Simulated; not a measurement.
# SiNHF3 (SMILES [NH][Si](F)(F)F) at UPBE/6-31G(d) (spherical functions)

Aim: the vertical ionisation energy of SiNHF3 at UPBE/6-31G* (spherical functions), from 2 runs. 

Program for the calculation: unnamed code.

86 further runs of the same task are left out: 2 that didn't finish, 84 set aside as unsound or not needed. Runs told in other sessions of the task aren't counted.

**1. The system as given**

SiNHF3 has 6 atoms, charge 0, and is taken as a doublet. As SMILES, `[NH][Si](F)(F)F`. The coordinates come from a PBE0-D4/def2-TZVP relaxation.

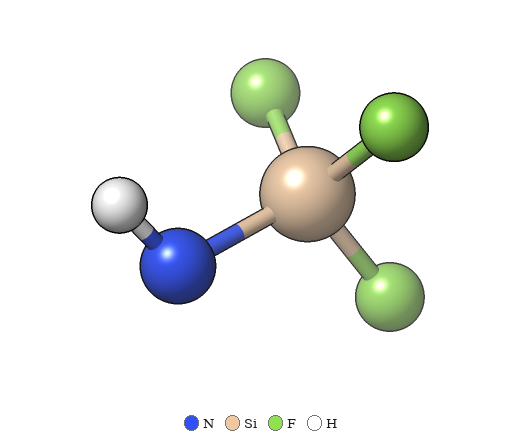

The structure, seen from a chosen angle (nitrogen blue, silicon light orange, fluorine green, hydrogen white).

**2. The energy at UPBE/6-31G(d) (spherical functions)**

run.yaml reads:

```yaml
crystal:
  periodic: [false, false, false]
  atoms:
    - {symbol: "N", position_ang: [-0.974500, 0.604600, 0.713900]}
    - {symbol: Si, position_ang: [0.193600, -0.089600, -0.346100]}
    - {symbol: F, position_ang: [-0.087100, 0.387600, -1.812600]}
    - {symbol: F, position_ang: [0.123100, -1.661400, -0.330200]}
    - {symbol: F, position_ang: [1.652300, 0.359600, 0.035600]}
    - {symbol: H, position_ang: [-0.865300, 0.335400, 1.693200]}
basis:
  gaussian: {orbitals: 6-31G_st_-spherical.json}
magnetization: {spin_polarized: true, initial_magnetization: 1}
output: {orbitals: {seedname: orbitals}}
accuracy: high
hamiltonian: {xc: {name: PBE}}
```

The basis set 6-31G* is read from a file made from the Basis Set Exchange's data (not shown).

Launch:

```bash
$ dft run run.yaml --threads 1 --pin off --max-ram 3480MiB --events-out events.jsonl --progress --plain --runs-dir runs
```

Output:

```text
Warning: RAYON_NUM_THREADS=1 ignored (pool sized by the plan → 1); use --threads N
Functional definition: PBE
  name "PBE"
  parameter kappa = 0.804
  parameter beta = 0.06672455060314922
  exchange = pbe_x(kappa = kappa, mu = beta*pi^2/3)
  correlation = pbe_c(beta = beta)
1642 factors; integrals over basis functions are off by at most 3.9e-9 eV
mean field evaluation 1: about -17517.6744 eV, gradient 4.2e1 eV
mean field evaluation 2: about -17508.0212 eV, gradient 6.6e1 eV
mean field evaluation 4: about -17523.5394 eV, gradient 2.3e0 eV
mean field evaluation 8: about -17523.5440 eV, gradient 7.6e-2 eV
mean field evaluation 16: about -17523.5440 eV, gradient 5.9e-6 eV
mean field evaluation 32: about -17523.5376 eV, gradient 1.1e0 eV
mean field -17523.54398292 eV, -643.9783634874 hartree, gradient 6.5e-9 eV, S^2 0.752239; 3 other end points of the search recorded, 0 dependent functions left out
reference -17523.54398634 eV, -643.9783636131 hartree; 25, 24 occupied and 51, 52 virtual orbitals, 1642 factors
Total energy: -17523.54398634 eV, -643.9783636131 hartree
```

Wall time 11 s (1 thread of Arm Neoverse V1, shared host); peak memory 0.23 GiB.

**3. The singlet cation, same level**

molecule.yaml reads:

```yaml
crystal:
  periodic: [false, false, false]
  atoms:
    - symbol: N
      position_ang: [-0.974500, 0.604600, 0.713900]
    - symbol: Si
      position_ang: [0.193600, -0.089600, -0.346100]
    - symbol: F
      position_ang: [-0.087100, 0.387600, -1.812600]
    - symbol: F
      position_ang: [0.123100, -1.661400, -0.330200]
    - symbol: F
      position_ang: [1.652300, 0.359600, 0.035600]
    - symbol: H
      position_ang: [-0.865300, 0.335400, 1.693200]
basis:
  gaussian:
    orbitals: 6-31G_st_-spherical.json
total_charge: 1
hamiltonian:
  xc: pbe
accuracy: high
output: {orbitals: {seedname: orbitals}}
```

The basis set 6-31G* is read from a file made from the Basis Set Exchange's data (not shown).

Launch:

```bash
$ dft run molecule.yaml --threads 1 --pin off --max-ram 3480MiB --events-out events.jsonl --progress --plain --runs-dir runs
```

Output:

```text
Warning: RAYON_NUM_THREADS=1 ignored (pool sized by the plan → 1); use --threads N
[... 6 set-up lines as earlier in the session ...]
1641 factors; integrals over basis functions are off by at most 3.9e-9 eV
mean field evaluation 1: about -17498.2920 eV, gradient 8.9e1 eV
mean field evaluation 2: about -17399.9528 eV, gradient 2.4e2 eV
mean field evaluation 4: about -17482.1836 eV, gradient 9.0e1 eV
mean field evaluation 8: about -17506.3868 eV, gradient 4.1e1 eV
mean field evaluation 16: about -17511.0793 eV, gradient 9.5e-4 eV
mean field evaluation 32: about -17510.4528 eV, gradient 1.1e1 eV
mean field -17511.07927535 eV, -643.5202939331 hartree, gradient 1.6e-8 eV, S^2 0.000000; 4 other end points of the search recorded, 0 dependent functions left out
reference -17511.07927878 eV, -643.5202940595 hartree; 24, 24 occupied and 52, 52 virtual orbitals, 1641 factors
Total energy: -17511.07927878 eV, -643.5202940595 hartree
```

Run time: 8.1 s. Hardware: 1 thread of Arm Neoverse V1, shared host; peak memory 0.18 GiB.

**4. What came out**

At UPBE/6-31G* (spherical functions):

| quantity | value |
| --- | --- |
| doublet SiNHF3: total energy | -643.97836 Eh |
| doublet SiNHF3: HOMO energy (highest over α and β) | -7.19 eV |
| doublet SiNHF3: LUMO energy (lowest over α and β) | -5.64 eV |
| doublet SiNHF3: ⟨S²⟩ | 0.752 |
| singlet cation: total energy | -643.52029 Eh |
| vertical ionisation energy (to the singlet cation) | 12.465 eV |

What this shows: The vertical ionisation energy comes to 12.46 eV (287 kcal/mol). Only the singlet of the ionised species was computed; a triplet could lie lower.
